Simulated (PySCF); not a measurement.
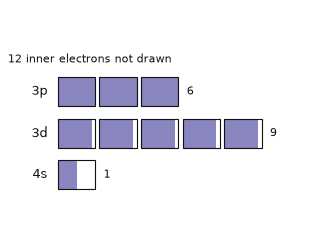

**Figure 1.** The outer shells of the nominal configuration: a box for each of the 2l + 1 orbitals, shaded by the share of the shell that is filled, with the electron count at the right.

## Atomic calculation for Cu⁺

Cu⁺, configuration 1s2 2s2 2p6 3s2 3p6 3d9 4s1, multiplicity 1. Computed at this level: unrestricted r2SCAN, ANO-RCC-VTZP, spin-free X2C-1e, Gaussian nucleus (PySCF).

### Input file
```python
from pyscf import gto, scf, dft, mp, cc
import basis_set_exchange as bse
mol = gto.M(atom="Cu 0 0 0", charge=1, spin=0, symmetry="D2h",
            basis=gto.basis.parse(bse.get_basis("ANO-RCC-VTZP", elements=["Cu"], fmt="nwchem")),
            nucmod="G")
mf = dft.UKS(mol, xc="R2SCAN").sfx2c1e()
mf.irrep_nelec = {'Ag': (5, 5), 'B1g': (1, 1), 'B2g': (1, 1), 'B3g': (1, 1), 'B1u': (2, 2), 'B2u': (2, 2), 'B3u': (2, 2)}
mf.kernel()
```

The script is an equivalent of what the driver set up; the driver started from orbitals of its own, so the log can be shorter than this script's would be, and it computed the properties (radii, ⟨L²⟩, response) afterwards. It held the occupations shell by shell, which the script's counts by irreducible representation don't always enforce.

Hardware: 1 CPU thread, shared host.

### Output (extracts)
```
damping factor = 0
level_shift factor = 0
DIIS = <class 'pyscf.scf.diis.CDIIS'>
diis_start_cycle = 1
diis_space = 10
diis_damp = 0
SCF conv_tol = 1e-09
SCF conv_tol_grad = None
number electrons alpha = 14  beta = 14
XC functionals = R2SCAN
    J. W. Furness, A. D. Kaplan, J. Ning, J. P. Perdew, and J. Sun.,  J. Phys. Chem. Lett. 11, 8208-8215 (2020)
    J. W. Furness, A. D. Kaplan, J. Ning, J. P. Perdew, and J. Sun.,  J. Phys. Chem. Lett. 11, 9248-9248 (2020)
    J. W. Furness, A. D. Kaplan, J. Ning, J. P. Perdew, and J. Sun.,  J. Phys. Chem. Lett. 11, 8208-8215 (2020)
    J. W. Furness, A. D. Kaplan, J. Ning, J. P. Perdew, and J. Sun.,  J. Phys. Chem. Lett. 11, 9248-9248 (2020)
cycle= 1 E= -1654.33829365127  delta_E= -0.0114  |g|= 0.19  |ddm|= 0.176
cycle= 2 E= -1654.3238585005  delta_E= 0.0144  |g|= 0.395  |ddm|= 0.159
cycle= 3 E= -1654.34410319086  delta_E= -0.0202  |g|= 0.0226  |ddm|= 0.0903
cycle= 4 E= -1654.34419151683  delta_E= -8.83e-05  |g|= 0.000821  |ddm|= 0.00778
cycle= 5 E= -1654.34419170694  delta_E= -1.9e-07  |g|= 4.1e-05  |ddm|= 0.000691
cycle= 6 E= -1654.34419170905  delta_E= -2.12e-09  |g|= 5.47e-06  |ddm|= 9.43e-05
cycle= 7 E= -1654.34419170907  delta_E= -1.61e-11  |g|= 9.94e-07  |ddm|= 7.19e-06
converged SCF energy = -1654.34419170907  <S^2> = 1.0034356  2S+1 = 2.2391387
```

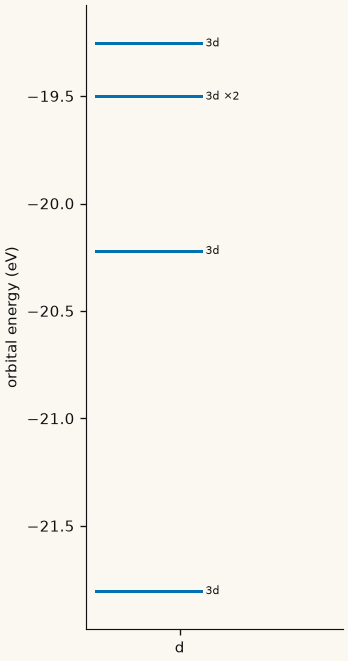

**Figure 2.** Orbital energies of the mean field, from the top down to −21.8 eV, by angular momentum; ×n counts the orbitals under one label. The highest filled orbital is 4s at −14.4 eV, the lowest empty one d at −17.3 eV.

### Results in brief

| quantity | value |
| --- | --- |
| outcome | converged |
| total energy | −1654.3442 hartree |
| ⟨S²⟩ | 1.003 |
| ⟨L²⟩ | 6.01 |
| SCF iterations | 7 |
| CPU time | 2.9 s (integrals apart) |

### Remarks

The driver held the occupations shell by shell, and empty d levels lie below the filled 4s. The script shown fixes the counts by irreducible representation only, so by itself it can fall to another configuration. This is not the ground configuration of the species. ⟨S²⟩ is 1.00 where a pure state of this multiplicity has 0.00, so the determinant is spin-contaminated.
